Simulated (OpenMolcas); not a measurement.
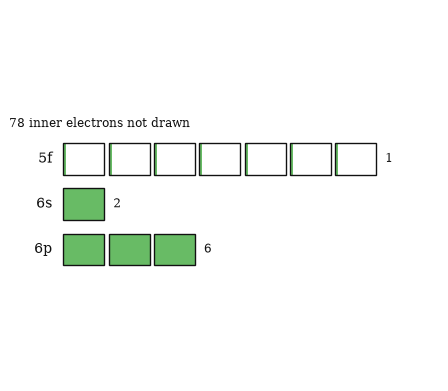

The outer shells of the leading configuration of the lowest level: a box for each of the 2l + 1 orbitals, shaded by the share of the shell that is filled, with the electron count at the right.

Multiconfigurational calculation, with input and output: Pa⁴⁺ complex

- system: Pa⁴⁺ with 2 ligands (F; linear, 2.08 Å), with no charges around it.
- method: state-averaged SS-CASPT2, IPEA shift 0.25, imaginary shift 0.1 hartree, closed shells 6s 6p of the metal and the valence shells of the ligands correlated, active space 1 electron in the shell 5f, basis ANO-RCC-VDZP on the metal and ANO-RCC-VDZP on the ligands, DKH2 scalar Hamiltonian, spin-orbit coupling by RASSI with atomic mean-field integrals (OpenMolcas)

**Key numbers**

```
                                 quantity                                                                 value
                                  outcome                                                             converged
      energy of the lowest spin-free term                                                  −27377.05773 hartree
    energy of the lowest spin-orbit level                                                  −27377.07273 hartree
                CASPT2 correlation energy                                                       −0.6642 hartree
largest spread among components of a term                                                              3.1 cm⁻¹
                  lowest reference weight                                                                 0.835
                                 hardware  1 thread of Arm Neoverse V1, 24 GiB of memory available, shared host
                                wall time                                                                 6.4 s
                              peak memory                                                               1.3 GiB
```

**Remarks**

To bear in mind: covalent bonds, ligand orbitals missing from the active space; distances are set from ionic radii, not optimised.

**The input**
```
&GATEWAY
Coord
3

Pa 0.0 0.0 0.0
F 0.000000 0.000000 2.080000
F 0.000000 0.000000 -2.080000
Basis=Pa.ANO-RCC-VDZP,F.ANO-RCC-VDZP
Group=XYZ
NoMove
AngMom=0.0 0.0 0.0
AMFI
RICD
&SEWARD
&RASSCF
FileOrb=start.orb
Symmetry=2
Spin=2
nActEl=1 0 0
Inactive=26 27
Ras2=0 7
CIRoot=7 7 1
SDav=7
CIMx=300
Iter=150 100
PrWF=0.3
OrbListing=Nothing
MaxOrb=0
LevShft=1.0
>>> COPY $Project.JobIph JOB001
&RASSI
NrOfJobIphs=1 7
1 2 3 4 5 6 7
IphNames
JOB001
EJob
SpinOrbit
DIPRint=1.0
SOCoupling=1000.0
Subsets=2
Property=9
'ANGMOM' 1 'ANGMOM' 2 'ANGMOM' 3 'MLTPL  1' 1 'MLTPL  1' 2 'MLTPL  1' 3
'AMFI' 1 'AMFI' 2 'AMFI' 3
SOProperty=3
'ANGMOM' 1 'ANGMOM' 2 'ANGMOM' 3
>>> COPY JOB001 $Project.JobIph
&CASPT2
Multistate=7 1 2 3 4 5 6 7
NoMult
Frozen=21 20
IPEA=0.25
Imaginary=0.1
MaxIter=60
WThr=0.0 0.3 0.05
PrWF=0.5
NoMix
```

The file start.orb holds starting orbitals from an earlier step. A driver script formed the levels outside the program, from RASSI's spin-orbit matrix and the CASPT2 energies (for multi-state variants, the effective Hamiltonian), averaged over the components of each term or state. The log and the time are those of the CASPT2 step.

Launched with:
```bash
OMP_NUM_THREADS=1 MOLCAS_MEM=2457 MOLCAS_PROJECT=a pymolcas a.inp > a.log  # once for each step of the input, in one work folder
```

**Output (extracts)**
```
--- CASPT2 ---
Orbital specifications:
      -----------------------

      Symmetry species                           1   2
                                                ag  au
      Frozen orbitals                           21  20
      Inactive orbitals                          5   7
      Active orbitals                            0   7
      Secondary orbitals                        30  22
      Deleted orbitals                           0   0
      Number of basis functions                 56  56
Type of calculation                        SS-CASPT2
      Fock operator                              state-specific
      IPEA shift                                 0.25
      Real shift                                 0.00
      Imaginary shift                            0.10
      The input orbitals will be transformed to quasi-canonical
Reference energy:      -27376.3935407208
      E2 (Non-variational):      -0.6634650836
      Shift correction:          -0.0007279772
      E2 (Variational):          -0.6641930608
      Total energy:          -27377.0577337816
      Residual norm:              0.0000006784
      Reference weight:           0.83531
      Contributions to the CASPT2 correlation energy
      Active & Virtual Only:         -0.0000000000
      One Inactive Excited:          -0.0389332649
      Two Inactive Excited:          -0.6245318186
Reference energy:      -27376.3935407208
      E2 (Non-variational):      -0.6634650836
      Shift correction:          -0.0007279772
      E2 (Variational):          -0.6641930608
      Total energy:          -27377.0577337816
      Residual norm:              0.0000006784
      Reference weight:           0.83531
      Contributions to the CASPT2 correlation energy
      Active & Virtual Only:         -0.0000000000
      One Inactive Excited:          -0.0389332649
      Two Inactive Excited:          -0.6245318186
::    CASPT2 Root  1     Total energy: -27377.05773378
::    CASPT2 Root  2     Total energy: -27377.05773378
::    CASPT2 Root  3     Total energy: -27377.05227449
::    CASPT2 Root  4     Total energy: -27377.05228844
::    CASPT2 Root  5     Total energy: -27377.02800167
::    CASPT2 Root  6     Total energy: -27377.02800153
::    CASPT2 Root  7     Total energy: -27376.98701888
```

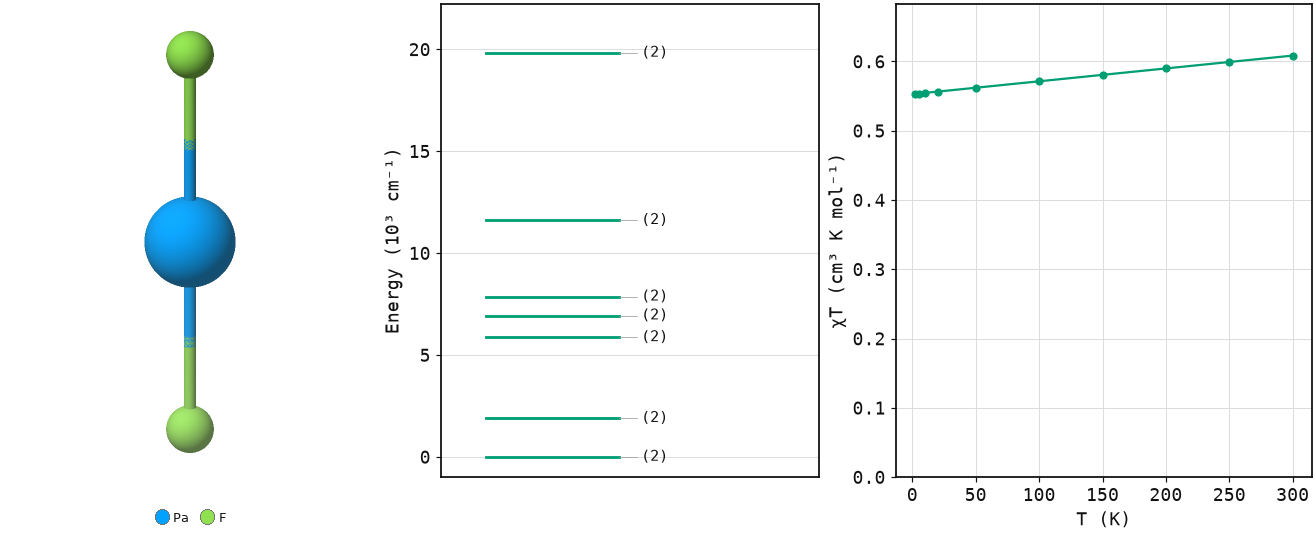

Pa⁴⁺ (5f) with 2 ligands, F⁻, at 2.08 Å (arrangement: linear, D∞h), and its levels and susceptibility. Labels give the representation in O, Td, D4 or D3 as the site allows (double group for half-integer spin) where it could be assigned and, in brackets, the degeneracy; spin-free states, where drawn, share the zero of the spin-orbit levels. Powder susceptibility by Van Vleck's formula. The ground level is a Kramers doublet, 100 % from states of spin multiplicity 2. Its principal g values are 0.00, 0.00 and 4.20, easy-axis. The next level lies at 1,900 cm⁻¹. χT is 0.553 cm³ K mol⁻¹ at 2 K and 0.608 at 300 K, an effective moment of 2.21 μB.
